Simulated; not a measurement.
# Gap series from V(110) / 4.0 Å vacuum / V(110)

Aim: how fast does the conductance fall with the vacuum gap, starting from V(110) / 4.0 Å vacuum / V(110)?

Method: plane-wave DFT, PBE, PAW files; density and current solved under bias between two reservoirs (Landauer), atoms on ideal sites; PAW set soft_1.

**1. Starting point**

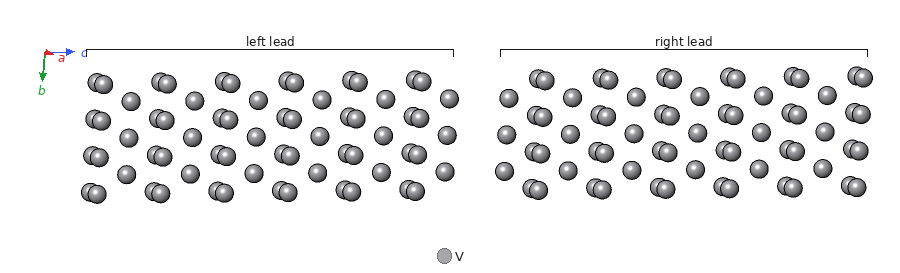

Start, viewed from the side, with the c axis across the page; vanadium grey. 1×3×1 cells are drawn. Some periodic images of atoms are drawn too.

The cell holds 24 atoms: 24 V. Its edges and angles: a = 2.621 Å, b = 2.621 Å, c = 65.074 Å, α = 90.0°, β = 90.0°, γ = 109.5°. It derives from V. Regions: left lead, 12 atoms (12 V); right lead, 12 atoms (12 V). Vacuum lies along c.

**2. The sweep at 4.0 Å**

The density is solved on a 8×8 mesh with one point along the slab's normal, since vacuum closes the cell; the transmission takes a finer 18×18 mesh, because tunnelling weighs small parts of the zone. The current is taken at 300 K, and the energy step of 0.036 eV resolves that Fermi function; the density is filled with the wider smearing of 0.1 eV, which the coarser mesh needs. The outer part of each lead acts as a reservoir.

File input.yaml:

```yaml
crystal:
  lattice:
    - [1.513, -2.1397051199, 0.0]
    - [1.513, 2.1397051199, 0.0]
    - [0.0, 0.0, 65.0735126372]
  atoms:
    - { symbol: V, position: [0.0, 0.0, 0.1075706492] }
    - { symbol: V, position: [0.5, 0.5, 0.1404520019] }
    - { symbol: V, position: [0.0, 0.0, 0.1733333546] }
    - { symbol: V, position: [0.5, 0.5, 0.2062147073] }
    - { symbol: V, position: [0.0, 0.0, 0.23909606] }
    - { symbol: V, position: [0.5, 0.5, 0.2719774127] }
    - { symbol: V, position: [0.0, 0.0, 0.3048587653] }
    - { symbol: V, position: [0.5, 0.5, 0.337740118] }
    - { symbol: V, position: [0.0, 0.0, 0.3706214707] }
    - { symbol: V, position: [0.5, 0.5, 0.4035028234] }
    - { symbol: V, position: [0.0, 0.0, 0.4363841761] }
    - { symbol: V, position: [0.5, 0.5, 0.4692655288] }
    - { symbol: V, position: [0.5, 0.5, 0.5307344712] }
    - { symbol: V, position: [0.0, 0.0, 0.5636158239] }
    - { symbol: V, position: [0.5, 0.5, 0.5964971766] }
    - { symbol: V, position: [0.0, 0.0, 0.6293785293] }
    - { symbol: V, position: [0.5, 0.5, 0.662259882] }
    - { symbol: V, position: [0.0, 0.0, 0.6951412347] }
    - { symbol: V, position: [0.5, 0.5, 0.7280225873] }
    - { symbol: V, position: [0.0, 0.0, 0.76090394] }
    - { symbol: V, position: [0.5, 0.5, 0.7937852927] }
    - { symbol: V, position: [0.0, 0.0, 0.8266666454] }
    - { symbol: V, position: [0.5, 0.5, 0.8595479981] }
    - { symbol: V, position: [0.0, 0.0, 0.8924293508] }
kpoints:
  mp_grid: { grid: [8, 8, 1] }
hamiltonian:
  xc: pbe
  pseudopotentials: { kind: paw, paw: { folder: soft_1 } }
scf:
  occupations: { method: fermi_dirac, width: 0.1 }
  max_iter: 80
output:
  current_voltage:
    leads: [[5, 7], [17, 19]]
    bias: [0.4, 0.8]
    kmesh: [18, 18]
    de: 0.036
    electrode_ends: [11, 12]
  write_potential: true
  write_density: true
  volumetric_format: npy
  elf: true
```

Launch:

```console
dft run input.yaml --threads 8 --pin off --max-ram 15360MiB --backend cpu --events-out ev --progress --plain --runs-dir out
```

Numbers of over 12 decimals in the logs are rounded to 6 here.

What it wrote:

```text
Engine: dft, aarch64-unknown-linux-gnu
Pseudopotentials: kind: paw
Pseudopotential: V, paw, valence charge 13, recommended cutoff 420 eV (normal), soft_1/V.paw
Functional definition: PBE
  parameter kappa = 0.804
  parameter beta = 0.066725
  exchange = pbe_x(kappa = kappa, mu = beta*pi^2/3)
  correlation = pbe_c(beta = beta)
Crystal: 24 atoms, lattice volume = 421.335 Å³
Basis set: ecut = 420 eV, 8247 PW (Γ)
Bands: 188, of which v1, the nominal top of the filled ones, is band 156 counted from 1 (155 counted from 0)
Symmetry: 8 space group operations
Space group: Cmmm (ITA 65), of the structure as read, at distance tolerance 7.5e-5 Å
k-points: 21 of 64
Non-local potential: V, projectors of the file, l = 0: 3, l = 1: 2, l = 2: 3, l = 3: 1
PAW form: soft (Blöchl's): semilocal exchange-correlation on the pseudo side does not see the compensation charge
PAW one-centre angular grid: V, 590 points (default); XC on 64 Gauss nodes
Initial density: superposition of atomic densities (neutral atoms: chi_scale 0, normalization atom)
Initial wavefunctions: pseudopotential atomic-orbital guess
Functional: x = pbe(κ = 0.804, μ = 0.219515), c = pbe(β = 0.066725)
SCF iter   1: F=—  HF=-69910.476033 eV  |F-HF|=—  |Δ(HF+E_count)|=         —  Δρ=1.05e-1  dr2=1.14e3  ethr=3.10e-3  ⟨swp⟩=8.6  Hψ=16644  notcnv=0
preconditioner: auto → LDOS  [metal: Δε(μ)=0.021 eV  Ē_g=3.404 eV  σ=0.100 eV  W_gap=0.05  n_scr=96 (ndim 8)  ℏωp=19.8 eV  f_vac=0.162  D(μ)=26.41/eV (n_scr^D=318)  β→1.0]
SCF iter   2: F=—  HF=-69933.216869 eV  |F-HF|=—  |Δ(HF+E_count)|=    2.27e1  Δρ=1.38e-1  dr2=4.82e3  ethr=3.10e-3  ⟨swp⟩=15.6  Hψ=40724  notcnv=1  defer=13  recentre
SCF iter   3: F=—  HF=-69896.746021 eV  |F-HF|=—  |Δ(HF+E_count)|=    3.65e1  Δρ=4.88e-2  dr2=2.54e2  ethr=3.10e-3  ⟨swp⟩=15.2  Hψ=24578  notcnv=0  defer=27
SCF iter   4: F=—  HF=-69895.871108 eV  |F-HF|=—  |Δ(HF+E_count)|=   8.75e-1  Δρ=1.44e-2  dr2=2.97e0  ethr=3.10e-3  ⟨swp⟩=10.2  Hψ=12224  notcnv=0  defer=46
SCF iter   5: F=—  HF=-69895.157061 eV  |F-HF|=—  |Δ(HF+E_count)|=   7.14e-1  Δρ=5.98e-3  dr2=1.90e0  ethr=9.51e-4  ⟨swp⟩=5.4  Hψ=7032  notcnv=0  defer=44
SCF iter   6: F=—  HF=-69894.955369 eV  |F-HF|=—  |Δ(HF+E_count)|=   2.02e-1  Δρ=1.26e-2  dr2=1.06e1  ethr=6.10e-4  ⟨swp⟩=4.9  Hψ=6414  notcnv=0  defer=14  recentre
SCF iter   7: F=—  HF=-69894.874233 eV  |F-HF|=—  |Δ(HF+E_count)|=   8.11e-2  Δρ=6.92e-3  dr2=4.18e0  ethr=6.10e-4  ⟨swp⟩=4.0  Hψ=5864  notcnv=0  defer=4
SCF iter   8: F=—  HF=-69894.980958 eV  |F-HF|=—  |Δ(HF+E_count)|=   1.07e-1  Δρ=5.47e-3  dr2=1.14e1  ethr=6.10e-4  ⟨swp⟩=3.0  Hψ=5849  notcnv=0  defer=1  recentre
SCF iter   9: F=—  HF=-69895.153397 eV  |F-HF|=—  |Δ(HF+E_count)|=   1.72e-1  Δρ=6.37e-3  dr2=2.73e0  ethr=6.10e-4  ⟨swp⟩=3.5  Hψ=6300  notcnv=0
SCF iter  10: F=—  HF=-69894.874140 eV  |F-HF|=—  |Δ(HF+E_count)|=   2.79e-1  Δρ=6.00e-3  dr2=7.25e0  ethr=6.10e-4  ⟨swp⟩=2.4  Hψ=5521  notcnv=0  recentre
SCF iter  11: F=—  HF=-69894.899756 eV  |F-HF|=—  |Δ(HF+E_count)|=   2.56e-2  Δρ=3.97e-3  dr2=3.37e-1  ethr=6.10e-4  ⟨swp⟩=2.3  Hψ=4816  notcnv=0
SCF iter  12: F=—  HF=-69894.852446 eV  |F-HF|=—  |Δ(HF+E_count)|=   4.73e-2  Δρ=1.56e-3  dr2=3.72e-1  ethr=1.08e-4  ⟨swp⟩=2.7  Hψ=5848  notcnv=0  defer=3
SCF iter  13: F=—  HF=-69894.851504 eV  |F-HF|=—  |Δ(HF+E_count)|=   9.42e-4  Δρ=5.07e-4  dr2=7.11e-3  ethr=1.08e-4  ⟨swp⟩=1.6  Hψ=4166  notcnv=0
SCF iter  14: F=—  HF=-69894.851093 eV  |F-HF|=—  |Δ(HF+E_count)|=   4.11e-4  Δρ=1.99e-4  dr2=5.50e-4  ethr=2.28e-6  ⟨swp⟩=2.4  Hψ=5728  notcnv=0
SCF iter  15: F=—  HF=-69894.851260 eV  |F-HF|=—  |Δ(HF+E_count)|=   1.67e-4  Δρ=8.92e-5  dr2=3.53e-4  ethr=1.76e-7  ⟨swp⟩=2.3  Hψ=5773  notcnv=0
SCF iter  16: F=—  HF=-69894.851312 eV  |F-HF|=—  |Δ(HF+E_count)|=   5.20e-5  Δρ=3.11e-5  dr2=1.94e-5  ethr=1.13e-7  ⟨swp⟩=1.8  Hψ=4512  notcnv=0
SCF iter  17: F=—  HF=-69894.851553 eV  |F-HF|=—  |Δ(HF+E_count)|=   2.42e-4  Δρ=9.47e-6  dr2=1.85e-6  ethr=6.23e-9  ⟨swp⟩=2.4  Hψ=5787  notcnv=0
SCF iter  18: F=—  HF=-69894.851554 eV  |F-HF|=—  |Δ(HF+E_count)|=   6.61e-7  Δρ=4.60e-6  dr2=5.76e-7  ethr=5.95e-10  ⟨swp⟩=2.4  Hψ=5635  notcnv=0
SCF iter  19: F=-69894.851554 eV  HF=-69894.851554 eV  |F-HF|=2.11e-8  |Δ(HF+E_count)|=   7.60e-9  Δρ=1.40e-6  dr2=3.67e-8  ethr=3.21e-11  ⟨swp⟩=23.3  Hψ=20727  notcnv=0
SCF 1 converged in 19 iterations: F = -69894.851554 eV  dr2 = 3.67e-8
  greatest PAW one-centre occupation: 1.000 electrons in one spin orbital (limit 2), on the V atom at site 22 (counted from 0), in its partial waves of l = 0
bias +0 V, iteration  1: dr2 1.63e-1 eV, mean Fermi level 11.7988 eV
bias +0 V, iteration  2: dr2 8.95e-4 eV, mean Fermi level 11.8001 eV
bias +0 V, iteration  3: dr2 6.20e-4 eV, mean Fermi level 11.7984 eV
bias +0 V, iteration  4: dr2 2.91e-5 eV, mean Fermi level 11.7994 eV
bias +0 V, iteration  5: dr2 1.14e-5 eV, mean Fermi level 11.7995 eV
bias +0 V, iteration  6: dr2 2.65e-6 eV, mean Fermi level 11.7996 eV
bias +0 V, iteration  7: dr2 6.13e-8 eV, mean Fermi level 11.7997 eV
bias +0.4 V, iteration  1: dr2 1.28e3 eV, mean Fermi level 11.8203 eV
bias +0.4 V, iteration  2: dr2 2.30e2 eV, mean Fermi level 11.8022 eV
bias +0.4 V, iteration  3: dr2 6.92e0 eV, mean Fermi level 11.7964 eV
bias +0.4 V, iteration  4: dr2 7.06e-2 eV, mean Fermi level 11.7954 eV
bias +0.4 V, iteration  5: dr2 7.52e-3 eV, mean Fermi level 11.7957 eV
bias +0.4 V, iteration  6: dr2 1.41e-3 eV, mean Fermi level 11.7955 eV
bias +0.4 V, iteration  7: dr2 9.29e-4 eV, mean Fermi level 11.7956 eV
bias +0.4 V, iteration  8: dr2 4.71e-5 eV, mean Fermi level 11.7955 eV
bias +0.4 V, iteration  9: dr2 8.93e-7 eV, mean Fermi level 11.7955 eV
bias +0.4 V, iteration 10: dr2 6.42e-7 eV, mean Fermi level 11.7955 eV
bias +0.4 V, iteration 11: dr2 1.73e-7 eV, mean Fermi level 11.7955 eV
bias +0.4 V, iteration 12: dr2 5.04e-9 eV, mean Fermi level 11.7955 eV
bias +0.8 V, iteration  1: dr2 6.79e0 eV, mean Fermi level 11.7903 eV
bias +0.8 V, iteration  2: dr2 6.63e-1 eV, mean Fermi level 11.7881 eV
bias +0.8 V, iteration  3: dr2 5.57e-2 eV, mean Fermi level 11.7882 eV
bias +0.8 V, iteration  4: dr2 1.31e-2 eV, mean Fermi level 11.7880 eV
bias +0.8 V, iteration  5: dr2 3.95e-4 eV, mean Fermi level 11.7880 eV
bias +0.8 V, iteration  6: dr2 6.14e-4 eV, mean Fermi level 11.7880 eV
bias +0.8 V, iteration  7: dr2 8.21e-5 eV, mean Fermi level 11.7880 eV
bias +0.8 V, iteration  8: dr2 1.43e-5 eV, mean Fermi level 11.7880 eV
bias +0.8 V, iteration  9: dr2 8.28e-7 eV, mean Fermi level 11.7880 eV
bias +0.8 V, iteration 10: dr2 3.62e-8 eV, mean Fermi level 11.7880 eV
transmission: 300 of 2912 steps passed
transmission: 588 of 2912 steps passed
[...]
transmission: 2912 of 2912 steps passed
WARN: The output density's exchange-correlation potential varies sharply where the density is thin. Do not read a vacuum level from v_tot or v_xc, or from such a field of the output density. On a cell that repeats whose density bears no net charge and no dipole along the vacuum's axis use v_es (v_loc + v_h of the components); under efield.dipole_correction with no amplitude use v_es + v_field, which holds any externa [...]
SCF converged after 19 iterations
Free energy (F): -69894.851554 eV
Harris-Foulkes:  -69894.851554 eV  (|F-HF|=2.11e-8)
Internal energy: -69893.466423 eV  (E = F + TS)
E sigma→0 (E₀):  -69894.158989 eV
Entropy (-TS):   -1.385131 eV (-57.714 meV/atom)
Fermi energy:    11.795827 eV
--- Per-component energies (eV) ---
  E_band       = -4959.414521
  E_kinetic    = 7071.926558
  E_local      = -452230.916537  (includes V_loc(G=0)·N_el)
  E_nonlocal   = 1954.998458
  E_hartree    = 223403.047403
  E_xc         = -2751.656512
  E_vxc        = -3480.170963  (∫ρ·V_xc dr)
  E_paw        = -27004.193744  (= ΣΔE_a)
  E_vpaw       = -5081.475401  (= ΣTr[D̂ρ^β])
  E_aug_tail   = 0.024374  (compensation charges beyond the density's cutoff)
  E_ewald      = 179663.303576
  E_smearing   = -1.385131  (= −TS)
  E_closure    = -0.000000  (closes the sum)
  Σ components = -69894.851554   (vs F -69894.851554, Δ=0.00e0)
--- Band table (eV; the first three rows and the last of 21) ---
  k-point 0: bands = [... 152 lower, 12.0716, 12.0765, 12.0767, 12.0876, 12.0879, 12.1506, 12.1507, 12.1584, ... 28 higher]
  k-point 1: bands = [... 152 lower, 11.8327, 11.8416, 11.8615, 11.9266, 11.9274, 11.9758, 11.9758, 12.0172, ... 28 higher]
  k-point 2: bands = [... 152 lower, 11.4285, 11.4708, 11.4716, 11.5291, 11.5325, 11.5856, 11.5865, 11.6342, ... 28 higher]
  k-point 20: bands = [... 152 lower, 12.7129, 12.7610, 12.7853, 12.7963, 13.1010, 13.2398, 13.2438, 13.2654, ... 28 higher]
--- Current–voltage curve ---
  leads      : [5, 7] from 7.00 to 30.54 and [17, 19] from 34.54 to 58.07 Å, reservoirs outside 21.98 and 43.10
  electrodes : end at 30.54 and 34.54 Å
  density    : 398 bands, filled at a thermal energy of 1.000e-1 eV; current at 300 K
  bias (V)   current (A)   every other point   every other energy   edges, levels   drop (V)   electrons moved   misfit (meV)   iterations
        +0      0.0000e0            0.0000e0             0.0000e0        0.0000e0     +0.000            0.00e0           29.9   7
      +0.4     8.0790e-6           7.5208e-6            8.0723e-6       6.7656e-8     +0.332           9.58e-4           37.2   12
      +0.8     8.5665e-6           9.0883e-6            8.5748e-6       8.5819e-8     +0.722           2.83e-3           51.6   10
  At 0 V the conductance is 3.0881e-5 S, 4.7695e14 S/m².
```

Run time: 11 min. Hardware: 8 threads of Arm Neoverse V2, shared host; peak memory 11 GiB; 77 min of CPU time.

In the SCF lines HF is the Harris–Foulkes energy and dr2 the Hartree energy of the density residual, in eV; the loop may stop once dr2 is under the threshold and the program's other checks hold. Hψ counts applications of the Hamiltonian.

This run has no spin polarisation, although V can carry a moment.

This step gave:

```yaml
free_energy: -69894.8516 eV
energy_at_zero_smearing: -69894.1590 eV
fermi_energy: 11.80 eV
conductance_at_0_v: 4.77e14 S/m²
conductance_at_0_v_per_cell: 0.3986 G₀
current_at_0p4_v: 8.08e-6 A
voltage_drop_at_0p4_v: 0.3316 V
current_at_0p8_v: 8.57e-6 A
voltage_drop_at_0p8_v: 0.7216 V
cell_area: 6.475 Å²
i_v_at_the_lowest_positive_bias_per_cell: 0.2607 G₀
```

Cell area 6.475 Å². Current through one cell, I against bias:

```tsv
bias (V)	current through one cell, I (μA)
0.000	0
0.400	8.08
0.800	8.57
```

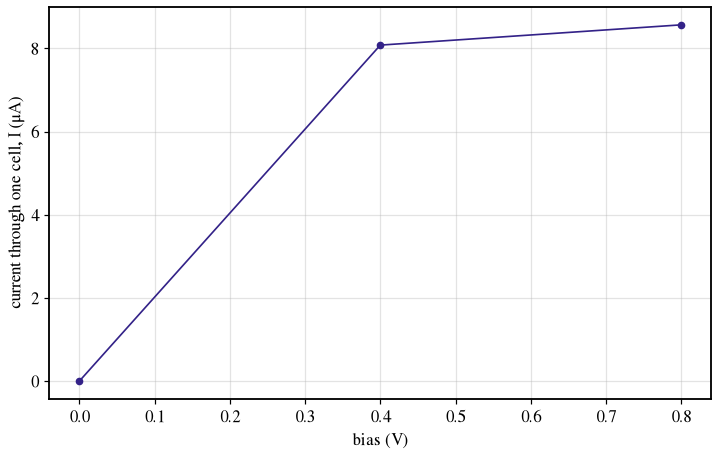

Current through one cell, I, plotted against bias.

Curves for up to five of the biases; the window between the two Fermi levels is ±V/2. Table of transmission per spin, zone mean by energy, zero at the mean Fermi level; read off at these points:

```tsv
energy (eV)	0 V	0.4 V	0.8 V
-0.60	-	-	0.198
-0.50	-	-	0.193
-0.40	-	0.265	0.165
-0.30	-	0.279	0.188
-0.29	-	0.279	0.192
-0.20	0.433	0.281	0.168
-0.18	0.438	0.273	0.171
-0.10	0.429	0.317	0.165
-0.07	0.421	0.319	0.159
0.00	0.399	0.286	0.115
0.10	0.347	0.226	0.146
0.20	0.248	0.156	0.101
0.30	-	0.138	0.0965
0.40	-	0.112	0.0755
0.50	-	-	0.0809
0.60	-	-	0.0951
```

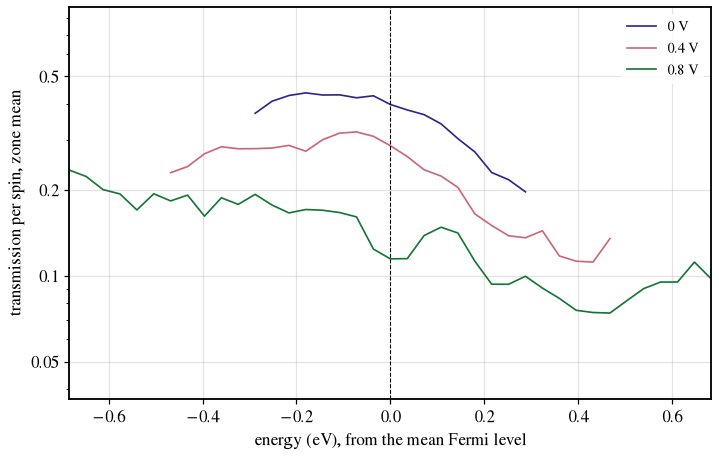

Transmission per spin, zone mean, plotted against energy.

The open channels of the leads at 0 V, zone mean by energy, zero at the Fermi level:

```tsv
energy (eV)	channels left	channels right
-0.288	1.84	1.84
-0.252	1.98	1.98
-0.216	2.00	2.00
-0.180	1.95	1.95
-0.144	1.91	1.91
-0.108	1.92	1.92
-0.072	1.78	1.78
-0.036	1.73	1.73
0.000	1.70	1.70
0.036	1.65	1.65
0.072	1.60	1.60
0.108	1.55	1.55
0.144	1.43	1.43
0.180	1.34	1.34
0.216	1.29	1.29
0.252	1.14	1.14
0.288	1.09	1.09
```

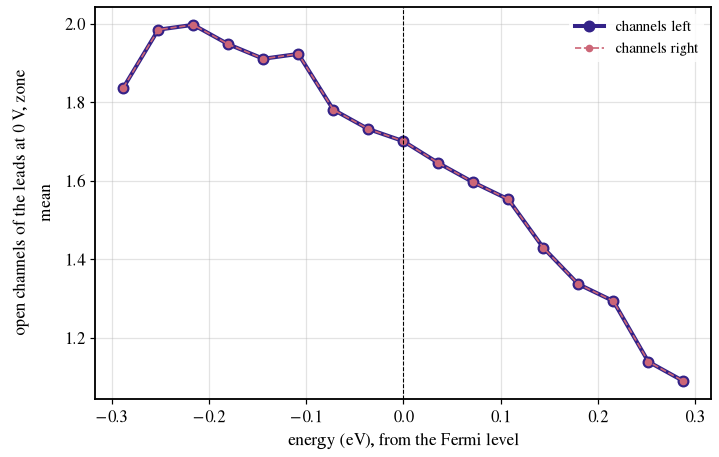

Open channels of the leads at 0 V, zone mean, plotted against energy.

Hartree potential energy less that at 0 V, planar mean against z:

```tsv
z (Å)	0.4 V (eV)	0.8 V (eV)
0	-0.00567	-0.0134
5	0.188	0.374
10	0.195	0.388
15	0.188	0.381
20	0.173	0.362
25	0.163	0.347
30	0.134	0.301
35	-0.0696	-0.138
40	-0.169	-0.373
45	-0.180	-0.391
50	-0.197	-0.406
55	-0.203	-0.411
60	-0.199	-0.403
```

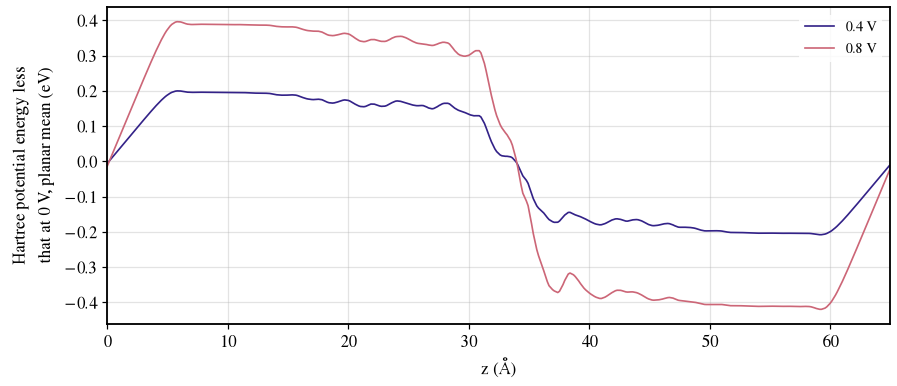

Hartree potential energy less that at 0 V, planar mean against z.

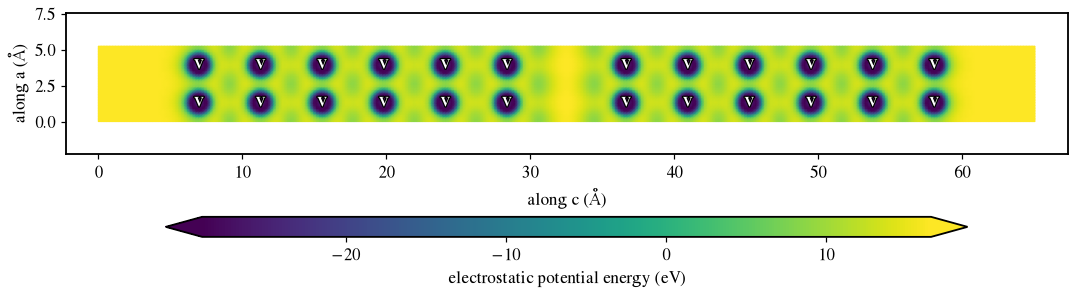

Electrostatic potential energy in the ca plane at fractional y = 0.000, with atoms of V within 0.2 Å of it. With pseudopotentials it is smooth inside the atoms' cores, unlike the true potential. The map starts off the cell's origin, so that atoms lie inside it.

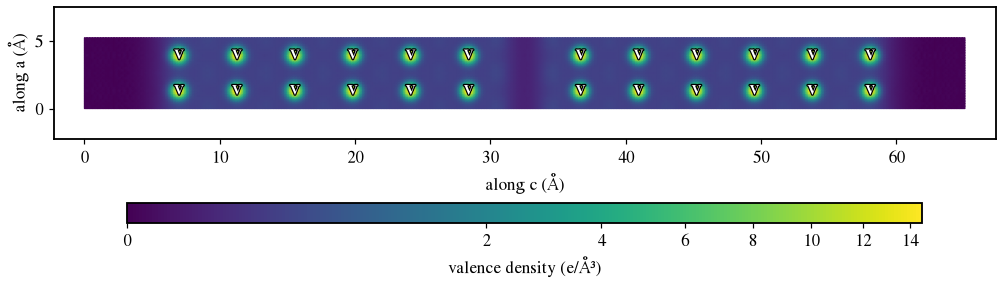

Valence density in the ca plane at fractional y = 0.000, with atoms of V within 0.2 Å of it. It is the smooth field of the valence electrons, not physical close to the nuclei. The map starts off the cell's origin, so that atoms lie inside it. The colour scale is stretched toward low values.

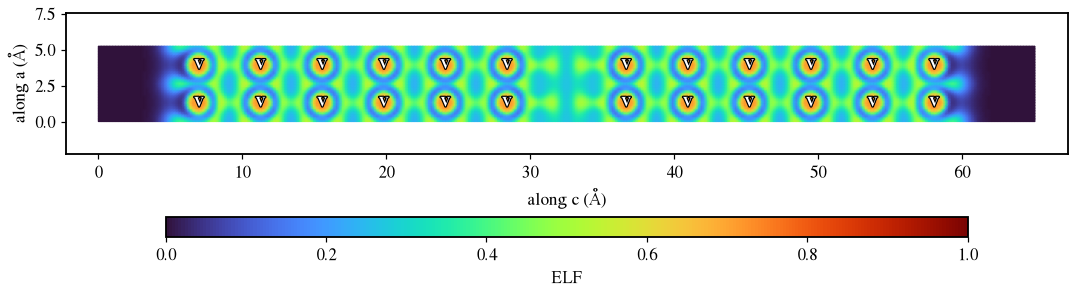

ELF in the ca plane at fractional y = 0.000, with atoms of V within 0.2 Å of it. It is the smooth field of the valence electrons, not physical close to the nuclei. The map starts off the cell's origin, so that atoms lie inside it.

I/V at 0.4 V is 0.2607 G0 per cell. The conductance at 0 V is 1.5 times that: the 0 V transmission averaged over ±0.2 eV is 0.38; the step from there to 0.26 is the change of the transmission under bias.

By hand: at 0.8 V the transmission averages 0.137 per spin between −V/2 and V/2, so I ≈ G0 T V = 7.748×10⁻⁵ S × 0.137 × 0.8 V = 8.5e-6 A, against 8.6e-6 A from the program's sum.

[end of part 1 of 2]

[Logs are printed without paths, hosts, clocks, repeated set-up lines and the standing remarks that a program may print on its own settings, such as how far it seeks lower states.]

[Hosts, paths, dates, database ids (printed as entryN), source tags and the programs' standing remarks are cut or masked in the printed files.]
